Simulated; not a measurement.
# Charge states of V_Si–V_Si in Si

A pair of Si vacancies (V_Si–V_Si) in Si (Fd3̄m), in a supercell of 64 atoms. The total energies were computed with r²SCAN. Formation energies are given with chemical potentials of the pure elements. Each straight piece belongs to one charge state, whose charge is the slope; dots mark the transition levels.

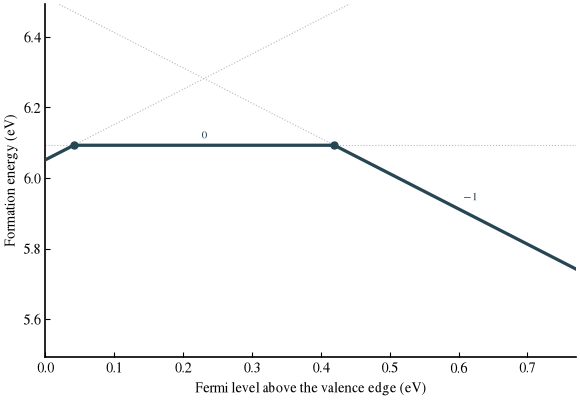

As the Fermi level rises through the gap, the lowest state goes +1 → 0 → −1. The transition levels are ε(+1/0) = 0.04 eV and ε(0/−1) = 0.42 eV, counted from the valence edge. ε(+1/0) lies so close to a band edge that a cell of 64 atoms can't tell it from a shallow level.

```
charge state  formation energy at the valence edge (eV)  at the conduction edge (eV)
          +1                                       6.05                         6.82
           0                                       6.09                         6.09
          −1                                       6.51                         5.74
```

Charge states from +1 to −1 were run. The corrections for finite cell size reach 0.50 eV. The gap is 0.77 eV in r²SCAN, as a rule still less than the measured one.

Measured cost of this study's runs, whether or not they are used above (Si), all on 4 threads of Arm Neoverse V1, shared host:

| run | level | atoms | charge | k-mesh | cutoff | runs | wall time |
| --- | --- | --- | --- | --- | --- | --- | --- |
| relaxation of atoms | r2SCAN | 62 | 0 | 1×1×1 | 500 eV | 1 | 3 min |
| relaxation of atoms | r2SCAN, spin-polarised | 62 | -1 | 1×1×1 | 500 eV | 1 | 5 min |
| relaxation of atoms | r2SCAN, spin-polarised | 62 | +1 | 1×1×1 | 500 eV | 1 | 4.5 min |
| relaxation of atoms | r2SCAN, spin-polarised | 62 | 0 | 1×1×1 | 500 eV | 1 | 3 min |
| SCF and bands | r2SCAN | 8 | 0 | 2×2×2 | 500 eV | 1 | 6.8 s |
| SCF, from a saved state | r2SCAN | 62 | 0 | 2×2×2 | 500 eV | 3 | 1.9 to 2.4 min each |
| SCF and fields at the nuclei, from a saved state | r2SCAN, spin-polarised | 62 | -1 | 2×2×2 | 500 eV | 1 | 13 min |
| SCF and fields at the nuclei, from a saved state | r2SCAN, spin-polarised | 62 | +1 | 2×2×2 | 500 eV | 1 | 6.3 min |
| SCF and fields at the nuclei, from a saved state | r2SCAN, spin-polarised | 62 | 0 | 2×2×2 | 500 eV | 1 | 7.4 min |
| SCF and bands | r2SCAN | 8 | 0 | 4×4×4 | 500 eV | 1 | 6.8 s |
| place-levels (post-processing) | r2SCAN | 62 | 0 | – | – | 1 | 0.51 s |

Each time is that of one step. Some steps read the files of earlier runs, which need not all be listed here.
